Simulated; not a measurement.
# Transmission over the surface Brillouin zone: Ag(100) / one layer of Pd(100) / Ag(100)

Electrons pass Ag(100) / one layer of Pd(100) / Ag(100) along the stacking direction (PBE). Each point is one wave vector in the plane, which is kept on the way through; one spin is counted, at 0.01 eV from the Fermi level. The mesh has 26 × 26 points. All parts share one lattice in the plane, so those that would have another are stretched or squeezed there. The atoms stand where they were built, without relaxation.

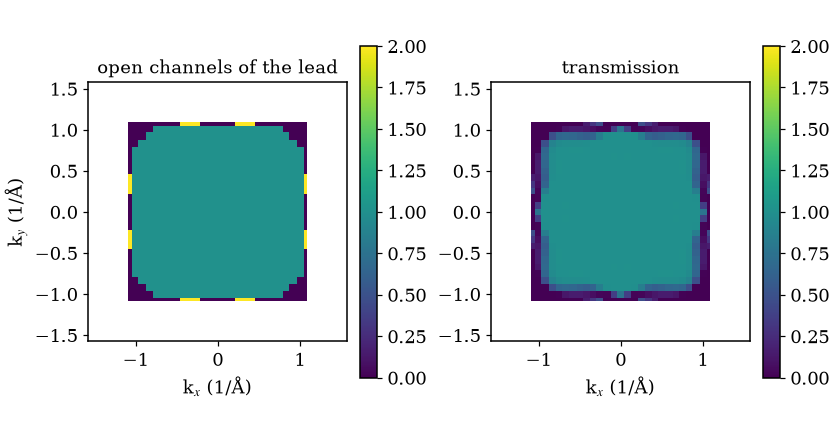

Averaged over the zone the lead offers 0.92 channels a cell and 0.76 passes, 82 %. Over 9 % of the zone the lead has no channel at this energy, so nothing can pass there.

Values given without a source come from calculations.

Run time: 2.3 min on 4 threads of Arm Neoverse V1, shared host (SCF and transmission, PBE, Ag9Pd, 10 atoms, k-mesh 13×13×2, cutoff 420 eV).
